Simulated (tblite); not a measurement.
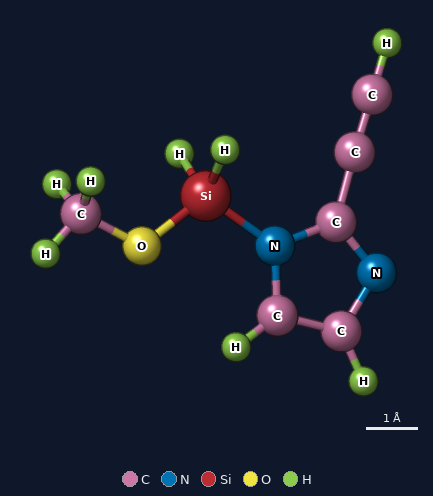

*The input geometry (ball-and-stick view, seen at a tilt).*

**Geometry relaxation of C6H8N2OSi**

C6H8N2OSi, computed with GFN2-xTB geometry optimisation, gas phase (tblite 0.8.0).

The program's output:
```
step      E/eV     max force
  0    -777.41254    1.772
  1    -777.46068    3.801
  2    -777.53528    1.156
  3    -777.56493    0.584
  4    -777.58030    0.353
  5    -777.59620    0.354
  6    -777.60450    0.239
  7    -777.61393    0.229
  8    -777.62105    0.237
  9    -777.62850    0.226
 10    -777.63544    0.189
 11    -777.64264    0.216
 12    -777.64874    0.162
 13    -777.65258    0.128
 14    -777.65489    0.129
 15    -777.65723    0.137
 16    -777.66059    0.203
 17    -777.66492    0.209
 18    -777.66878    0.151
 19    -777.67129    0.112
 20    -777.67311    0.099
 21    -777.67497    0.115
 22    -777.67702    0.109
 23    -777.67881    0.129
 24    -777.68028    0.121
 25    -777.68182    0.114
 26    -777.68359    0.116
 27    -777.68520    0.108
 28    -777.68636    0.072
 29    -777.68722    0.066
 30    -777.68802    0.083
 31    -777.68884    0.077
 32    -777.68946    0.060
 33    -777.68985    0.043
 34    -777.69018    0.048
 35    -777.69058    0.060
 36    -777.69104    0.059
 37    -777.69143    0.039
 38    -777.69165    0.027
 39    -777.69176    0.023
 40    -777.69185    0.026
 41    -777.69195    0.028
 42    -777.69205    0.025
 43    -777.69215    0.023
 44    -777.69224    0.024
 45    -777.69233    0.022
 46    -777.69240    0.017
 47    -777.69246    0.017
 48    -777.69251    0.015
 49    -777.69255    0.016
 50    -777.69260    0.016
 51    -777.69264    0.014
 52    -777.69268    0.015
 53    -777.69272    0.013
 54    -777.69276    0.014
 55    -777.69280    0.014
 56    -777.69284    0.015
 57    -777.69289    0.022
 58    -777.69295    0.024
 59    -777.69304    0.023
 60    -777.69315    0.027
 61    -777.69328    0.028
 62    -777.69340    0.025
 63    -777.69353    0.023
 64    -777.69366    0.020
 65    -777.69375    0.021
 66    -777.69380    0.019
 67    -777.69383    0.012
 68    -777.69384    0.007
```

Trajectory as extended XYZ (Å, eV, eV/Å), 6 of the 69 frames kept, from step=0 to step=68:
```
18
Properties=species:S:1:pos:R:3:forces:R:3 step=0 energy=-777.41254
C     1.9627    3.1806    0.2375   -0.0060   1.1740   0.0940
C     1.9215    1.9916    0.1302   -0.3760  -1.7300  -0.0760
C     1.9132    0.5624    0.0259    0.2070   0.2690  -0.1640
N     3.0091   -0.1397   -0.0898   -0.1280  -1.1410   0.0640
C     2.6064   -1.4574   -0.1666   -0.1100   0.2240  -0.1200
C     1.2312   -1.5497   -0.1293    1.3560   0.3970   0.0610
N     0.8067   -0.2526   -0.0055   -1.5050   0.3250   0.1400
Si   -0.8607    0.2583    0.1122   -1.0510  -0.1910  -0.1580
O    -1.8800   -1.0692    0.0401    0.1600   1.2540   0.1040
C    -3.2872   -0.8388    0.1186    0.5480  -0.4060  -0.0800
H     1.9932    4.2423    0.3234    0.0160  -0.6040  -0.0560
H     3.3228   -2.2625   -0.2682   -0.1420   0.3550   0.0480
H     0.5627   -2.3984   -0.1606    0.1930   0.4600   0.0100
H    -1.1118    0.9660    1.3844    0.2130  -0.1520  -0.1340
H    -1.2157    1.1752   -1.0100    0.2720  -0.3040   0.2550
H    -3.6340   -0.2217   -0.7114    0.1270   0.0810   0.0870
H    -3.7883   -1.8029    0.0572    0.1100  -0.1340  -0.0270
H    -3.5606   -0.3774    1.0671    0.1160   0.1240  -0.0470
18
Properties=species:S:1:pos:R:3:forces:R:3 step=14 energy=-777.65489
C     1.9162    3.1235    0.2302   -0.0320  -0.0360   0.0030
C     1.8032    1.9302    0.1358    0.0960  -0.0120  -0.0070
C     1.8473    0.5302    0.0178    0.0440   0.0170   0.0130
N     2.9550   -0.1606   -0.0835    0.0370   0.0090  -0.0060
C     2.5733   -1.4600   -0.1730    0.0170   0.0120   0.0060
C     1.2134   -1.5490   -0.1237   -0.0220   0.0120   0.0060
N     0.7326   -0.2717    0.0005    0.0280   0.0280  -0.0100
Si   -0.8804    0.3605    0.1197   -0.0230  -0.0310  -0.0070
O    -1.8380   -0.9389    0.0485   -0.0050  -0.0390  -0.0030
C    -3.2309   -0.8521    0.1146   -0.0240  -0.0390   0.0000
H     1.9900    4.1676    0.3170   -0.0570  -0.0530  -0.0060
H     3.3176   -2.2283   -0.2637   -0.1050  -0.0130  -0.0020
H     0.5409   -2.3801   -0.1634    0.0160  -0.0200  -0.0020
H    -1.0206    1.0143    1.4193    0.0210   0.1230  -0.0120
H    -1.1218    1.2198   -1.0377    0.0240   0.1230   0.0320
H    -3.6201   -0.2453   -0.7034   -0.0050   0.0100  -0.0430
H    -3.6414   -1.8561    0.0453   -0.0010  -0.0960  -0.0100
H    -3.5448   -0.3978    1.0546   -0.0080   0.0050   0.0470
18
Properties=species:S:1:pos:R:3:forces:R:3 step=27 energy=-777.68520
C     1.8704    3.1067    0.2313   -0.0130   0.0280   0.0030
C     1.8452    1.9099    0.1349    0.0790  -0.0290  -0.0110
C     1.8832    0.5126    0.0172   -0.0010  -0.0200   0.0100
N     2.9689   -0.2116   -0.0857    0.0290   0.0030  -0.0210
C     2.5438   -1.4981   -0.1765   -0.0470   0.0310   0.0350
C     1.1817   -1.5423   -0.1212   -0.0230   0.0020  -0.0200
N     0.7408   -0.2503    0.0015   -0.0340  -0.0020   0.0080
Si   -0.8557    0.4369    0.1246   -0.0670   0.0140   0.0060
O    -1.8123   -0.8633    0.0551   -0.0250  -0.0180  -0.0010
C    -3.2103   -0.8874    0.1112    0.0280   0.0060  -0.0010
H     1.8844    4.1512    0.3162   -0.0110   0.0290   0.0040
H     3.2497   -2.3008   -0.2696   -0.0420   0.0240   0.0000
H     0.4938   -2.3602   -0.1607   -0.0300  -0.0040   0.0010
H    -0.9761    1.1518    1.3977    0.0200  -0.0440   0.0020
H    -1.0732    1.3528   -0.9977    0.0180  -0.0430  -0.0120
H    -3.6380   -0.3111   -0.7143    0.0270  -0.0340   0.0690
H    -3.5408   -1.9263    0.0352    0.0720   0.0800   0.0040
H    -3.5643   -0.4641    1.0558    0.0210  -0.0220  -0.0760
18
Properties=species:S:1:pos:R:3:forces:R:3 step=41 energy=-777.69195
C     1.8532    3.1089    0.2322    0.0110   0.0010  -0.0010
C     1.8829    1.9121    0.1330    0.0040  -0.0060   0.0010
C     1.9009    0.5136    0.0180    0.0000  -0.0060  -0.0080
N     2.9691   -0.2359   -0.0887    0.0020  -0.0060   0.0100
C     2.5118   -1.5118   -0.1738   -0.0080   0.0020  -0.0150
C     1.1498   -1.5247   -0.1200   -0.0060  -0.0060   0.0080
N     0.7411   -0.2235    0.0048    0.0010  -0.0060  -0.0020
Si   -0.8519    0.4666    0.1275   -0.0010   0.0070  -0.0010
O    -1.7876   -0.8466    0.0557    0.0230  -0.0160  -0.0020
C    -3.1813   -0.9019    0.1088    0.0050   0.0010   0.0000
H     1.8458    4.1542    0.3176    0.0080   0.0030   0.0000
H     3.1933   -2.3341   -0.2711   -0.0020   0.0210   0.0040
H     0.4405   -2.3248   -0.1565   -0.0040   0.0050   0.0010
H    -0.9627    1.1621    1.4100   -0.0150   0.0060  -0.0080
H    -1.0615    1.3642   -1.0091   -0.0140   0.0030   0.0120
H    -3.6217   -0.3367   -0.7143   -0.0040   0.0070  -0.0080
H    -3.4816   -1.9465    0.0310    0.0040  -0.0140  -0.0010
H    -3.5484   -0.4889    1.0499   -0.0030   0.0050   0.0090
18
Properties=species:S:1:pos:R:3:forces:R:3 step=54 energy=-777.69276
C     1.8674    3.1108    0.2318    0.0060  -0.0040  -0.0010
C     1.8891    1.9138    0.1326   -0.0070   0.0100   0.0010
C     1.8998    0.5152    0.0171    0.0040   0.0090   0.0040
N     2.9655   -0.2378   -0.0886   -0.0040   0.0010   0.0020
C     2.5035   -1.5118   -0.1738   -0.0010   0.0010  -0.0060
C     1.1417   -1.5208   -0.1191   -0.0030   0.0070   0.0060
N     0.7375   -0.2176    0.0052    0.0030   0.0110  -0.0040
Si   -0.8565    0.4703    0.1279    0.0030  -0.0140  -0.0010
O    -1.7773   -0.8540    0.0550   -0.0130   0.0020   0.0010
C    -3.1713   -0.9089    0.1078   -0.0030  -0.0060  -0.0010
H     1.8651    4.1563    0.3177    0.0100  -0.0060  -0.0010
H     3.1837   -2.3345   -0.2702    0.0020  -0.0030   0.0010
H     0.4296   -2.3180   -0.1553   -0.0060  -0.0010   0.0010
H    -0.9834    1.1666    1.4085    0.0060   0.0010  -0.0030
H    -1.0825    1.3681   -1.0051    0.0060   0.0010   0.0020
H    -3.6104   -0.3428   -0.7159   -0.0060  -0.0050   0.0070
H    -3.4726   -1.9537    0.0302    0.0080   0.0010   0.0000
H    -3.5374   -0.4949    1.0494   -0.0060  -0.0040  -0.0080
18
Properties=species:S:1:pos:R:3:forces:R:3 step=68 energy=-777.69384
C     1.9195    3.1214    0.2309    0.0020   0.0040   0.0010
C     1.9018    1.9243    0.1327   -0.0020  -0.0060  -0.0020
C     1.8943    0.5257    0.0174    0.0020  -0.0040   0.0020
N     2.9554   -0.2342   -0.0885    0.0050  -0.0020  -0.0020
C     2.4863   -1.5056   -0.1734   -0.0040   0.0010   0.0040
C     1.1247   -1.5059   -0.1168   -0.0030   0.0000  -0.0020
N     0.7280   -0.2001    0.0062    0.0000  -0.0010   0.0010
Si   -0.8690    0.4817    0.1292   -0.0020   0.0050   0.0000
O    -1.7802   -0.8488    0.0558    0.0030  -0.0010   0.0000
C    -3.1720   -0.9378    0.1055   -0.0010   0.0030   0.0000
H     1.9465    4.1662    0.3165   -0.0010   0.0040   0.0000
H     3.1614   -2.3330   -0.2684   -0.0010   0.0050  -0.0010
H     0.4071   -2.2983   -0.1519    0.0010   0.0000   0.0000
H    -0.9955    1.1783    1.4096    0.0000  -0.0020  -0.0020
H    -1.0958    1.3795   -1.0036    0.0010  -0.0020   0.0020
H    -3.6244   -0.3830   -0.7186   -0.0010  -0.0010  -0.0030
H    -3.4452   -1.9902    0.0265   -0.0020   0.0000   0.0010
H    -3.5518   -0.5341    1.0459    0.0000  -0.0020   0.0030
```

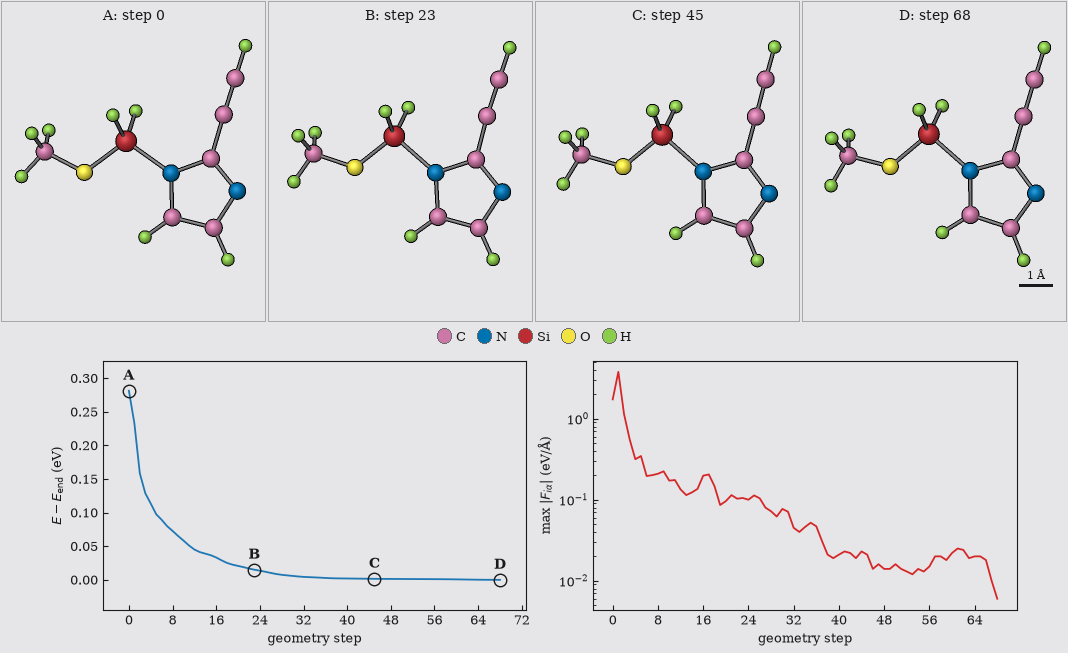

*Frames of the relaxation (ball-and-stick view, seen at a tilt) above the curves, on which the letters mark them (steps are counted from 0).*

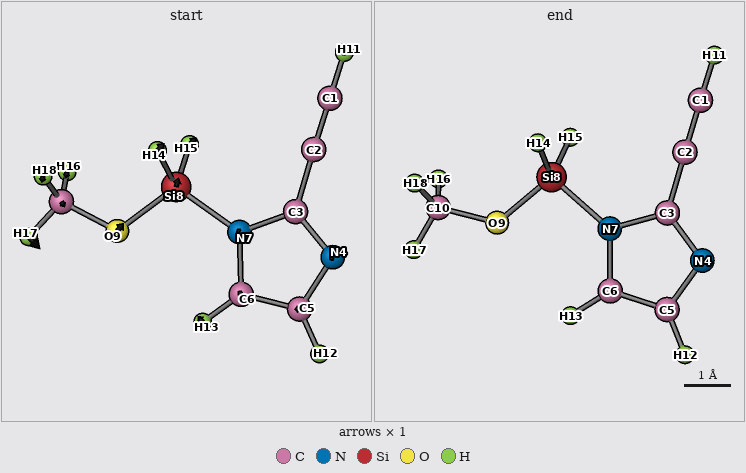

*Before (left) and after (right) the relaxation, at one scale (ball-and-stick view, seen at a tilt). The black arrows give the displacements, at true length.*

The energy falls by 0.281 eV in 68 geometry steps. The largest force component goes from 1.7 to 0.006 eV/Å. The largest move after the best rigid fit is that of H17, 0.39 Å. By element the largest moves are H 0.39 Å, O 0.24 Å, Si 0.22 Å, C 0.15 Å, N 0.11 Å. Distances before and after: Si8–O9 1.675 → 1.614 Å, O9–C10 1.428 → 1.396 Å, C2–C3 1.433 → 1.403 Å, Si8–H15 1.492 → 1.463 Å. Among the angles that change: Si8–O9–C10 118.0° → 127.9°, N7–Si8–O9 110.2° → 101.1°, C6–N7–Si8 125.3° → 130.2°. (Atoms are counted from 1 in the order of the input.)

The run was set up as follows.

The input:
```
{"job": {"kind": "relax", "xc": "GFN2-xTB", "basis": "xTB"}, "charge": 0, "multiplicity": 1}
C      1.962700     3.180600     0.237500
C      1.921500     1.991600     0.130200
C      1.913200     0.562400     0.025900
N      3.009100    -0.139700    -0.089800
C      2.606400    -1.457400    -0.166600
C      1.231200    -1.549700    -0.129300
N      0.806700    -0.252600    -0.005500
Si    -0.860700     0.258300     0.112200
O     -1.880000    -1.069200     0.040100
C     -3.287200    -0.838800     0.118600
H      1.993200     4.242300     0.323400
H      3.322800    -2.262500    -0.268200
H      0.562700    -2.398400    -0.160600
H     -1.111800     0.966000     1.384400
H     -1.215700     1.175200    -1.010000
H     -3.634000    -0.221700    -0.711400
H     -3.788300    -1.802900     0.057200
H     -3.560600    -0.377400     1.067100
```

The first line tells a small driver script what to run in tblite; the rest is the geometry in Å.

Launch command:
```bash
OMP_NUM_THREADS=1 python <driver script> task.json out
```

Key numbers:

```tsv
quantity	value
outcome	converged
total energy	−777.6938 eV
hardware	1 CPU thread, shared host
wall time	0.99 s
peak memory	0.18 GiB
```

Hardware used: one thread of Arm Neoverse N1. The machine was shared with other jobs.
